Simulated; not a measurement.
# Run report: AlNH4, molecular dynamics (part 1 of 4)

System: AlNH4.
Method: RKS PBE0/def2-SVPD.

It belongs to a series of runs on one base structure; here: dynamics from the start. Figures and captions count atoms from 1; the log counts them from 0 in places.

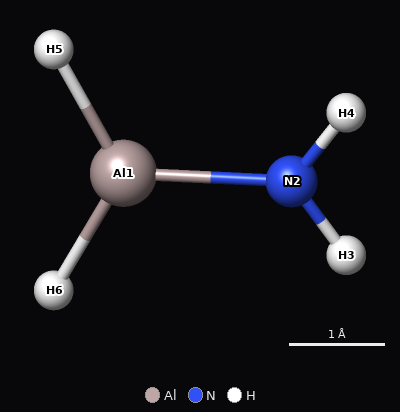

**Figure 1.** The input geometry (ball-and-stick view, seen at a tilt; atoms are numbered from 1 in the order of the input). Sticks mark near contacts.

Input:
```yaml
crystal:
  periodic: [false, false, false]
  atoms:
    - { symbol: Al, position_ang: [0.0, 0.0, 0.038781] }
    - { symbol: "N", position_ang: [0.0, 0.0, 1.820337] }
    - { symbol: H, position_ang: [-0.826499, -0.073233, 2.399695] }
    - { symbol: H, position_ang: [0.826499, 0.073233, 2.399695] }
    - { symbol: H, position_ang: [1.398086, 0.124221, -0.699254] }
    - { symbol: H, position_ang: [-1.398086, -0.124221, -0.699254] }
basis:
  gaussian: { orbitals: def2-SVPD }
hamiltonian:
  xc: pbe0
md:
  timestep: 0.25
  n_steps: 500
  ensemble: nve
  temperature: 300.0
  initial_velocities: maxwell_boltzmann
  seed: 64150
```

Run on 2 threads of Arm Neoverse V2, 24 GiB of memory available, shared host.

Launch command:
```bash
dft run input.yaml --threads 2 --pin off --max-ram 3072MiB --backend cpu --events-out ev --progress --plain --runs-dir out
```

Log:
```
Engine: dft, aarch64-unknown-linux-gnu
Functional definition: PBE0
  parameter a = 0.25
  parameter kappa = 0.804
  parameter beta = 0.06672455060314922
  exchange = (1 - a)*pbe_x(kappa = kappa, mu = beta*pi^2/3) + a*exact_x
  correlation = pbe_c(beta = beta)
676 factors; their error is unknown
mean field evaluation 1: about -8138.7242 eV, gradient 5.3e1 eV
mean field evaluation 2: about -8123.5218 eV, gradient 8.9e1 eV
mean field evaluation 4: about -8144.5636 eV, gradient 1.0e0 eV
mean field evaluation 8: about -8144.6232 eV, gradient 1.5e-1 eV
mean field evaluation 16: about -8144.6232 eV, gradient 7.4e-6 eV
mean field -8144.62323513 eV, -299.3093832673 hartree, gradient 7.4e-6 eV, S^2 0.000000; 0 other end points of the search recorded, 0 dependent functions left out
the calculation of the forces begins
reference -8144.62327237 eV, -299.3093846358 hartree; 12, 12 occupied and 64, 64 virtual orbitals, 676 factors
md step     0: t =     0.00 fs  T =   300.0 K  F+E_penalty+E_count = -8144.62323513 eV  E_kin = 0.155112 eV  conserved = -8144.46812314 eV  (25 SCF iters)
these checks for a lower state are left out or cut short: starts, cluster_reference, orbital_swaps, neighbouring_geometries, increment
676 factors; their error is unknown
mean field -8144.62272847 eV, -299.3093646477 hartree, gradient 1.3e-5 eV, S^2 0.000000; 0 other end points of the search recorded, 0 dependent functions left out
the calculation of the forces begins
reference -8144.62276570 eV, -299.3093660158 hartree; 12, 12 occupied and 64, 64 virtual orbitals, 676 factors
md step     1: t =     0.25 fs  T =   299.0 K  F+E_penalty+E_count = -8144.62272847 eV  E_kin = 0.154608 eV  conserved = -8144.46812018 eV  (27 SCF iters)
[... from here on the SCF iterations and repeated set-up lines of each step are left out, up to the last step ...]
md step     2: t =     0.50 fs  T =   296.1 K  F+E_penalty+E_count = -8144.62119842 eV  E_kin = 0.153086 eV  conserved = -8144.46811253 eV  (27 SCF iters)
md step     3: t =     0.75 fs  T =   291.4 K  F+E_penalty+E_count = -8144.61876472 eV  E_kin = 0.150664 eV  conserved = -8144.46810118 eV  (27 SCF iters)
md step     4: t =     1.00 fs  T =   285.3 K  F+E_penalty+E_count = -8144.61560644 eV  E_kin = 0.147519 eV  conserved = -8144.46808743 eV  (27 SCF iters)
md step     5: t =     1.25 fs  T =   278.3 K  F+E_penalty+E_count = -8144.61194150 eV  E_kin = 0.143869 eV  conserved = -8144.46807266 eV  (27 SCF iters)
md step     6: t =     1.50 fs  T =   270.7 K  F+E_penalty+E_count = -8144.60800426 eV  E_kin = 0.139946 eV  conserved = -8144.46805836 eV  (27 SCF iters)
md step     7: t =     1.75 fs  T =   263.0 K  F+E_penalty+E_count = -8144.60402281 eV  E_kin = 0.135977 eV  conserved = -8144.46804569 eV  (27 SCF iters)
md step     8: t =     2.00 fs  T =   255.6 K  F+E_penalty+E_count = -8144.60019951 eV  E_kin = 0.132164 eV  conserved = -8144.46803573 eV  (27 SCF iters)
md step     9: t =     2.25 fs  T =   248.9 K  F+E_penalty+E_count = -8144.59669481 eV  E_kin = 0.128666 eV  conserved = -8144.46802927 eV  (27 SCF iters)
md step    10: t =     2.50 fs  T =   242.9 K  F+E_penalty+E_count = -8144.59361587 eV  E_kin = 0.125590 eV  conserved = -8144.46802630 eV  (27 SCF iters)
md step    11: t =     2.75 fs  T =   237.9 K  F+E_penalty+E_count = -8144.59101216 eV  E_kin = 0.122985 eV  conserved = -8144.46802699 eV  (27 SCF iters)
md step    12: t =     3.00 fs  T =   233.7 K  F+E_penalty+E_count = -8144.58887498 eV  E_kin = 0.120844 eV  conserved = -8144.46803116 eV  (27 SCF iters)
md step    13: t =     3.25 fs  T =   230.4 K  F+E_penalty+E_count = -8144.58714230 eV  E_kin = 0.119104 eV  conserved = -8144.46803785 eV  (27 SCF iters)
md step    14: t =     3.50 fs  T =   227.6 K  F+E_penalty+E_count = -8144.58570969 eV  E_kin = 0.117663 eV  conserved = -8144.46804639 eV  (27 SCF iters)
md step    15: t =     3.75 fs  T =   225.1 K  F+E_penalty+E_count = -8144.58444321 eV  E_kin = 0.116387 eV  conserved = -8144.46805577 eV  (27 SCF iters)
md step    16: t =     4.00 fs  T =   222.7 K  F+E_penalty+E_count = -8144.58319581 eV  E_kin = 0.115131 eV  conserved = -8144.46806490 eV  (27 SCF iters)
md step    17: t =     4.25 fs  T =   220.0 K  F+E_penalty+E_count = -8144.58182489 eV  E_kin = 0.113752 eV  conserved = -8144.46807267 eV  (27 SCF iters)
md step    18: t =     4.50 fs  T =   216.9 K  F+E_penalty+E_count = -8144.58020966 eV  E_kin = 0.112132 eV  conserved = -8144.46807809 eV  (24 SCF iters)
md step    19: t =     4.75 fs  T =   213.1 K  F+E_penalty+E_count = -8144.57826669 eV  E_kin = 0.110186 eV  conserved = -8144.46808045 eV  (27 SCF iters)
md step    20: t =     5.00 fs  T =   208.7 K  F+E_penalty+E_count = -8144.57596140 eV  E_kin = 0.107882 eV  conserved = -8144.46807933 eV  (27 SCF iters)
md step    21: t =     5.25 fs  T =   203.5 K  F+E_penalty+E_count = -8144.57331434 eV  E_kin = 0.105240 eV  conserved = -8144.46807475 eV  (27 SCF iters)
md step    22: t =     5.50 fs  T =   197.9 K  F+E_penalty+E_count = -8144.57040003 eV  E_kin = 0.102333 eV  conserved = -8144.46806707 eV  (27 SCF iters)
md step    23: t =     5.75 fs  T =   192.0 K  F+E_penalty+E_count = -8144.56733908 eV  E_kin = 0.099281 eV  conserved = -8144.46805764 eV  (27 SCF iters)
md step    24: t =     6.00 fs  T =   186.1 K  F+E_penalty+E_count = -8144.56428075 eV  E_kin = 0.096233 eV  conserved = -8144.46804750 eV  (27 SCF iters)
md step    25: t =     6.25 fs  T =   180.5 K  F+E_penalty+E_count = -8144.56138240 eV  E_kin = 0.093344 eV  conserved = -8144.46803859 eV  (27 SCF iters)
md step    26: t =     6.50 fs  T =   175.5 K  F+E_penalty+E_count = -8144.55878322 eV  E_kin = 0.090751 eV  conserved = -8144.46803229 eV  (27 SCF iters)
md step    27: t =     6.75 fs  T =   171.3 K  F+E_penalty+E_count = -8144.55658087 eV  E_kin = 0.088551 eV  conserved = -8144.46802988 eV  (27 SCF iters)
md step    28: t =     7.00 fs  T =   167.8 K  F+E_penalty+E_count = -8144.55481190 eV  E_kin = 0.086780 eV  conserved = -8144.46803199 eV  (27 SCF iters)
md step    29: t =     7.25 fs  T =   165.2 K  F+E_penalty+E_count = -8144.55344144 eV  E_kin = 0.085403 eV  conserved = -8144.46803852 eV  (27 SCF iters)
md step    30: t =     7.50 fs  T =   163.1 K  F+E_penalty+E_count = -8144.55236377 eV  E_kin = 0.084315 eV  conserved = -8144.46804880 eV  (27 SCF iters)
md step    31: t =     7.75 fs  T =   161.2 K  F+E_penalty+E_count = -8144.55141395 eV  E_kin = 0.083353 eV  conserved = -8144.46806144 eV  (27 SCF iters)
md step    32: t =     8.00 fs  T =   159.2 K  F+E_penalty+E_count = -8144.55038936 eV  E_kin = 0.082315 eV  conserved = -8144.46807470 eV  (27 SCF iters)
md step    33: t =     8.25 fs  T =   156.6 K  F+E_penalty+E_count = -8144.54907731 eV  E_kin = 0.080991 eV  conserved = -8144.46808671 eV  (27 SCF iters)
md step    34: t =     8.50 fs  T =   153.2 K  F+E_penalty+E_count = -8144.54728444 eV  E_kin = 0.079189 eV  conserved = -8144.46809579 eV  (27 SCF iters)
md step    35: t =     8.75 fs  T =   148.5 K  F+E_penalty+E_count = -8144.54486311 eV  E_kin = 0.076762 eV  conserved = -8144.46810070 eV  (27 SCF iters)
md step    36: t =     9.00 fs  T =   142.4 K  F+E_penalty+E_count = -8144.54173132 eV  E_kin = 0.073631 eV  conserved = -8144.46810077 eV  (24 SCF iters)
md step    37: t =     9.25 fs  T =   135.0 K  F+E_penalty+E_count = -8144.53788330 eV  E_kin = 0.069787 eV  conserved = -8144.46809600 eV  (27 SCF iters)
md step    38: t =     9.50 fs  T =   126.3 K  F+E_penalty+E_count = -8144.53339029 eV  E_kin = 0.065303 eV  conserved = -8144.46808696 eV  (27 SCF iters)
md step    39: t =     9.75 fs  T =   116.7 K  F+E_penalty+E_count = -8144.52839186 eV  E_kin = 0.060317 eV  conserved = -8144.46807464 eV  (27 SCF iters)
md step    40: t =    10.00 fs  T =   106.4 K  F+E_penalty+E_count = -8144.52308005 eV  E_kin = 0.055020 eV  conserved = -8144.46806040 eV  (28 SCF iters)
md step    41: t =    10.25 fs  T =    96.0 K  F+E_penalty+E_count = -8144.51767847 eV  E_kin = 0.049633 eV  conserved = -8144.46804566 eV  (28 SCF iters)
md step    42: t =    10.50 fs  T =    85.8 K  F+E_penalty+E_count = -8144.51241953 eV  E_kin = 0.044388 eV  conserved = -8144.46803182 eV  (28 SCF iters)
md step    43: t =    10.75 fs  T =    76.4 K  F+E_penalty+E_count = -8144.50752236 eV  E_kin = 0.039502 eV  conserved = -8144.46802007 eV  (28 SCF iters)
md step    44: t =    11.00 fs  T =    68.0 K  F+E_penalty+E_count = -8144.50317375 eV  E_kin = 0.035162 eV  conserved = -8144.46801131 eV  (28 SCF iters)
md step    45: t =    11.25 fs  T =    60.9 K  F+E_penalty+E_count = -8144.49951357 eV  E_kin = 0.031507 eV  conserved = -8144.46800609 eV  (28 SCF iters)
md step    46: t =    11.50 fs  T =    55.4 K  F+E_penalty+E_count = -8144.49662565 eV  E_kin = 0.028621 eV  conserved = -8144.46800461 eV  (28 SCF iters)
md step    47: t =    11.75 fs  T =    51.3 K  F+E_penalty+E_count = -8144.49453438 eV  E_kin = 0.026528 eV  conserved = -8144.46800673 eV  (28 SCF iters)
md step    48: t =    12.00 fs  T =    48.7 K  F+E_penalty+E_count = -8144.49320678 eV  E_kin = 0.025195 eV  conserved = -8144.46801203 eV  (28 SCF iters)
md step    49: t =    12.25 fs  T =    47.5 K  F+E_penalty+E_count = -8144.49255933 eV  E_kin = 0.024540 eV  conserved = -8144.46801982 eV  (28 SCF iters)
md step    50: t =    12.50 fs  T =    47.3 K  F+E_penalty+E_count = -8144.49246885 eV  E_kin = 0.024440 eV  conserved = -8144.46802924 eV  (28 SCF iters)
md step    51: t =    12.75 fs  T =    47.9 K  F+E_penalty+E_count = -8144.49278625 eV  E_kin = 0.024747 eV  conserved = -8144.46803933 eV  (28 SCF iters)
md step    52: t =    13.00 fs  T =    48.9 K  F+E_penalty+E_count = -8144.49335217 eV  E_kin = 0.025303 eV  conserved = -8144.46804907 eV  (28 SCF iters)
md step    53: t =    13.25 fs  T =    50.2 K  F+E_penalty+E_count = -8144.49401331 eV  E_kin = 0.025956 eV  conserved = -8144.46805747 eV  (28 SCF iters)
md step    54: t =    13.50 fs  T =    51.4 K  F+E_penalty+E_count = -8144.49463825 eV  E_kin = 0.026575 eV  conserved = -8144.46806366 eV  (24 SCF iters)
md step    55: t =    13.75 fs  T =    52.3 K  F+E_penalty+E_count = -8144.49513125 eV  E_kin = 0.027064 eV  conserved = -8144.46806698 eV  (28 SCF iters)
md step    56: t =    14.00 fs  T =    52.9 K  F+E_penalty+E_count = -8144.49544262 eV  E_kin = 0.027376 eV  conserved = -8144.46806707 eV  (28 SCF iters)
md step    57: t =    14.25 fs  T =    53.2 K  F+E_penalty+E_count = -8144.49557424 eV  E_kin = 0.027510 eV  conserved = -8144.46806394 eV  (28 SCF iters)
md step    58: t =    14.50 fs  T =    53.2 K  F+E_penalty+E_count = -8144.49557887 eV  E_kin = 0.027521 eV  conserved = -8144.46805805 eV  (28 SCF iters)
md step    59: t =    14.75 fs  T =    53.2 K  F+E_penalty+E_count = -8144.49555270 eV  E_kin = 0.027502 eV  conserved = -8144.46805027 eV  (28 SCF iters)
md step    60: t =    15.00 fs  T =    53.3 K  F+E_penalty+E_count = -8144.49562110 eV  E_kin = 0.027579 eV  conserved = -8144.46804185 eV  (28 SCF iters)
md step    61: t =    15.25 fs  T =    53.9 K  F+E_penalty+E_count = -8144.49591898 eV  E_kin = 0.027885 eV  conserved = -8144.46803422 eV  (28 SCF iters)
md step    62: t =    15.50 fs  T =    55.2 K  F+E_penalty+E_count = -8144.49656797 eV  E_kin = 0.028539 eV  conserved = -8144.46802880 eV  (27 SCF iters)
md step    63: t =    15.75 fs  T =    57.3 K  F+E_penalty+E_count = -8144.49765399 eV  E_kin = 0.029627 eV  conserved = -8144.46802682 eV  (28 SCF iters)
md step    64: t =    16.00 fs  T =    60.3 K  F+E_penalty+E_count = -8144.49920856 eV  E_kin = 0.031180 eV  conserved = -8144.46802897 eV  (28 SCF iters)
md step    65: t =    16.25 fs  T =    64.1 K  F+E_penalty+E_count = -8144.50119781 eV  E_kin = 0.033162 eV  conserved = -8144.46803535 eV  (28 SCF iters)
md step    66: t =    16.50 fs  T =    68.6 K  F+E_penalty+E_count = -8144.50352129 eV  E_kin = 0.035476 eV  conserved = -8144.46804535 eV  (28 SCF iters)
md step    67: t =    16.75 fs  T =    73.4 K  F+E_penalty+E_count = -8144.50602138 eV  E_kin = 0.037964 eV  conserved = -8144.46805777 eV  (28 SCF iters)
md step    68: t =    17.00 fs  T =    78.2 K  F+E_penalty+E_count = -8144.50850216 eV  E_kin = 0.040431 eV  conserved = -8144.46807099 eV  (28 SCF iters)
md step    69: t =    17.25 fs  T =    82.5 K  F+E_penalty+E_count = -8144.51075480 eV  E_kin = 0.042672 eV  conserved = -8144.46808327 eV  (28 SCF iters)
md step    70: t =    17.50 fs  T =    86.1 K  F+E_penalty+E_count = -8144.51258522 eV  E_kin = 0.044492 eV  conserved = -8144.46809291 eV  (28 SCF iters)
md step    71: t =    17.75 fs  T =    88.5 K  F+E_penalty+E_count = -8144.51384013 eV  E_kin = 0.045741 eV  conserved = -8144.46809868 eV  (28 SCF iters)
md step    72: t =    18.00 fs  T =    89.6 K  F+E_penalty+E_count = -8144.51442697 eV  E_kin = 0.046327 eV  conserved = -8144.46809985 eV  (24 SCF iters)
md step    73: t =    18.25 fs  T =    89.4 K  F+E_penalty+E_count = -8144.51432545 eV  E_kin = 0.046229 eV  conserved = -8144.46809631 eV  (28 SCF iters)
md step    74: t =    18.50 fs  T =    88.0 K  F+E_penalty+E_count = -8144.51358954 eV  E_kin = 0.045501 eV  conserved = -8144.46808848 eV  (28 SCF iters)
md step    75: t =    18.75 fs  T =    85.6 K  F+E_penalty+E_count = -8144.51234050 eV  E_kin = 0.044263 eV  conserved = -8144.46807743 eV  (28 SCF iters)
md step    76: t =    19.00 fs  T =    82.6 K  F+E_penalty+E_count = -8144.51075171 eV  E_kin = 0.042687 eV  conserved = -8144.46806428 eV  (28 SCF iters)
md step    77: t =    19.25 fs  T =    79.3 K  F+E_penalty+E_count = -8144.50902963 eV  E_kin = 0.040979 eV  conserved = -8144.46805073 eV  (28 SCF iters)
md step    78: t =    19.50 fs  T =    76.1 K  F+E_penalty+E_count = -8144.50739082 eV  E_kin = 0.039353 eV  conserved = -8144.46803771 eV  (28 SCF iters)
md step    79: t =    19.75 fs  T =    73.5 K  F+E_penalty+E_count = -8144.50604178 eV  E_kin = 0.038015 eV  conserved = -8144.46802656 eV  (28 SCF iters)
md step    80: t =    20.00 fs  T =    71.8 K  F+E_penalty+E_count = -8144.50515967 eV  E_kin = 0.037141 eV  conserved = -8144.46801817 eV  (28 SCF iters)
md step    81: t =    20.25 fs  T =    71.3 K  F+E_penalty+E_count = -8144.50487829 eV  E_kin = 0.036865 eV  conserved = -8144.46801327 eV  (28 SCF iters)
md step    82: t =    20.50 fs  T =    72.1 K  F+E_penalty+E_count = -8144.50527835 eV  E_kin = 0.037267 eV  conserved = -8144.46801174 eV  (28 SCF iters)
md step    83: t =    20.75 fs  T =    74.2 K  F+E_penalty+E_count = -8144.50638466 eV  E_kin = 0.038371 eV  conserved = -8144.46801366 eV  (28 SCF iters)
md step    84: t =    21.00 fs  T =    77.6 K  F+E_penalty+E_count = -8144.50816682 eV  E_kin = 0.040148 eV  conserved = -8144.46801869 eV  (27 SCF iters)
md step    85: t =    21.25 fs  T =    82.2 K  F+E_penalty+E_count = -8144.51054494 eV  E_kin = 0.042519 eV  conserved = -8144.46802624 eV  (28 SCF iters)
md step    86: t =    21.50 fs  T =    87.7 K  F+E_penalty+E_count = -8144.51339898 eV  E_kin = 0.045363 eV  conserved = -8144.46803558 eV  (28 SCF iters)
md step    87: t =    21.75 fs  T =    93.9 K  F+E_penalty+E_count = -8144.51658065 eV  E_kin = 0.048535 eV  conserved = -8144.46804585 eV  (27 SCF iters)
md step    88: t =    22.00 fs  T =   100.3 K  F+E_penalty+E_count = -8144.51992720 eV  E_kin = 0.051871 eV  conserved = -8144.46805613 eV  (28 SCF iters)
md step    89: t =    22.25 fs  T =   106.8 K  F+E_penalty+E_count = -8144.52327618 eV  E_kin = 0.055211 eV  conserved = -8144.46806552 eV  (28 SCF iters)
md step    90: t =    22.50 fs  T =   113.0 K  F+E_penalty+E_count = -8144.52647986 eV  E_kin = 0.058407 eV  conserved = -8144.46807299 eV  (24 SCF iters)
md step    91: t =    22.75 fs  T =   118.6 K  F+E_penalty+E_count = -8144.52941951 eV  E_kin = 0.061341 eV  conserved = -8144.46807817 eV  (28 SCF iters)
md step    92: t =    23.00 fs  T =   123.7 K  F+E_penalty+E_count = -8144.53201533 eV  E_kin = 0.063935 eV  conserved = -8144.46808042 eV  (28 SCF iters)
md step    93: t =    23.25 fs  T =   127.9 K  F+E_penalty+E_count = -8144.53423436 eV  E_kin = 0.066155 eV  conserved = -8144.46807939 eV  (28 SCF iters)
md step    94: t =    23.50 fs  T =   131.6 K  F+E_penalty+E_count = -8144.53609315 eV  E_kin = 0.068018 eV  conserved = -8144.46807565 eV  (28 SCF iters)
md step    95: t =    23.75 fs  T =   134.6 K  F+E_penalty+E_count = -8144.53765300 eV  E_kin = 0.069583 eV  conserved = -8144.46806965 eV  (27 SCF iters)
md step    96: t =    24.00 fs  T =   137.2 K  F+E_penalty+E_count = -8144.53901068 eV  E_kin = 0.070948 eV  conserved = -8144.46806246 eV  (28 SCF iters)
md step    97: t =    24.25 fs  T =   139.7 K  F+E_penalty+E_count = -8144.54028226 eV  E_kin = 0.072227 eV  conserved = -8144.46805507 eV  (28 SCF iters)
md step    98: t =    24.50 fs  T =   142.2 K  F+E_penalty+E_count = -8144.54158428 eV  E_kin = 0.073535 eV  conserved = -8144.46804891 eV  (28 SCF iters)
md step    99: t =    24.75 fs  T =   145.0 K  F+E_penalty+E_count = -8144.54301268 eV  E_kin = 0.074967 eV  conserved = -8144.46804518 eV  (28 SCF iters)
md step   100: t =    25.00 fs  T =   148.1 K  F+E_penalty+E_count = -8144.54462449 eV  E_kin = 0.076580 eV  conserved = -8144.46804471 eV  (28 SCF iters)
md step   101: t =    25.25 fs  T =   151.6 K  F+E_penalty+E_count = -8144.54642501 eV  E_kin = 0.078377 eV  conserved = -8144.46804779 eV  (28 SCF iters)
md step   102: t =    25.50 fs  T =   155.3 K  F+E_penalty+E_count = -8144.54836321 eV  E_kin = 0.080309 eV  conserved = -8144.46805413 eV  (28 SCF iters)
md step   103: t =    25.75 fs  T =   159.1 K  F+E_penalty+E_count = -8144.55033659 eV  E_kin = 0.082274 eV  conserved = -8144.46806285 eV  (28 SCF iters)
md step   104: t =    26.00 fs  T =   162.7 K  F+E_penalty+E_count = -8144.55220511 eV  E_kin = 0.084132 eV  conserved = -8144.46807261 eV  (28 SCF iters)
md step   105: t =    26.25 fs  T =   165.8 K  F+E_penalty+E_count = -8144.55381206 eV  E_kin = 0.085730 eV  conserved = -8144.46808189 eV  (28 SCF iters)
md step   106: t =    26.50 fs  T =   168.1 K  F+E_penalty+E_count = -8144.55500819 eV  E_kin = 0.086919 eV  conserved = -8144.46808919 eV  (28 SCF iters)
md step   107: t =    26.75 fs  T =   169.4 K  F+E_penalty+E_count = -8144.55567528 eV  E_kin = 0.087582 eV  conserved = -8144.46809333 eV  (27 SCF iters)
md step   108: t =    27.00 fs  T =   169.5 K  F+E_penalty+E_count = -8144.55574519 eV  E_kin = 0.087652 eV  conserved = -8144.46809353 eV  (24 SCF iters)
md step   109: t =    27.25 fs  T =   168.5 K  F+E_penalty+E_count = -8144.55521161 eV  E_kin = 0.087122 eV  conserved = -8144.46808964 eV  (27 SCF iters)
md step   110: t =    27.50 fs  T =   166.4 K  F+E_penalty+E_count = -8144.55413296 eV  E_kin = 0.086051 eV  conserved = -8144.46808206 eV  (27 SCF iters)
md step   111: t =    27.75 fs  T =   163.5 K  F+E_penalty+E_count = -8144.55262655 eV  E_kin = 0.084555 eV  conserved = -8144.46807164 eV  (27 SCF iters)
md step   112: t =    28.00 fs  T =   160.1 K  F+E_penalty+E_count = -8144.55085538 eV  E_kin = 0.082796 eV  conserved = -8144.46805955 eV  (27 SCF iters)
md step   113: t =    28.25 fs  T =   156.6 K  F+E_penalty+E_count = -8144.54900996 eV  E_kin = 0.080963 eV  conserved = -8144.46804708 eV  (27 SCF iters)
md step   114: t =    28.50 fs  T =   153.3 K  F+E_penalty+E_count = -8144.54728795 eV  E_kin = 0.079252 eV  conserved = -8144.46803549 eV  (27 SCF iters)
md step   115: t =    28.75 fs  T =   150.6 K  F+E_penalty+E_count = -8144.54587434 eV  E_kin = 0.077849 eV  conserved = -8144.46802583 eV  (27 SCF iters)
md step   116: t =    29.00 fs  T =   148.7 K  F+E_penalty+E_count = -8144.54492441 eV  E_kin = 0.076906 eV  conserved = -8144.46801890 eV  (27 SCF iters)
md step   117: t =    29.25 fs  T =   148.0 K  F+E_penalty+E_count = -8144.54455116 eV  E_kin = 0.076536 eV  conserved = -8144.46801513 eV  (27 SCF iters)
md step   118: t =    29.50 fs  T =   148.5 K  F+E_penalty+E_count = -8144.54481786 eV  E_kin = 0.076803 eV  conserved = -8144.46801464 eV  (27 SCF iters)
md step   119: t =    29.75 fs  T =   150.3 K  F+E_penalty+E_count = -8144.54573595 eV  E_kin = 0.077719 eV  conserved = -8144.46801725 eV  (27 SCF iters)
md step   120: t =    30.00 fs  T =   153.3 K  F+E_penalty+E_count = -8144.54726756 eV  E_kin = 0.079245 eV  conserved = -8144.46802254 eV  (27 SCF iters)
md step   121: t =    30.25 fs  T =   157.2 K  F+E_penalty+E_count = -8144.54933210 eV  E_kin = 0.081302 eV  conserved = -8144.46802991 eV  (27 SCF iters)
md step   122: t =    30.50 fs  T =   162.0 K  F+E_penalty+E_count = -8144.55181567 eV  E_kin = 0.083777 eV  conserved = -8144.46803865 eV  (27 SCF iters)
md step   123: t =    30.75 fs  T =   167.4 K  F+E_penalty+E_count = -8144.55458255 eV  E_kin = 0.086535 eV  conserved = -8144.46804796 eV  (27 SCF iters)
```

Run time: the PBE0/def2-SVPD dynamics run behind this (6 atoms in its input) took 5.5 min of wall time on 2 threads of Arm Neoverse V2. The machine was shared with other jobs. The program was a development build.
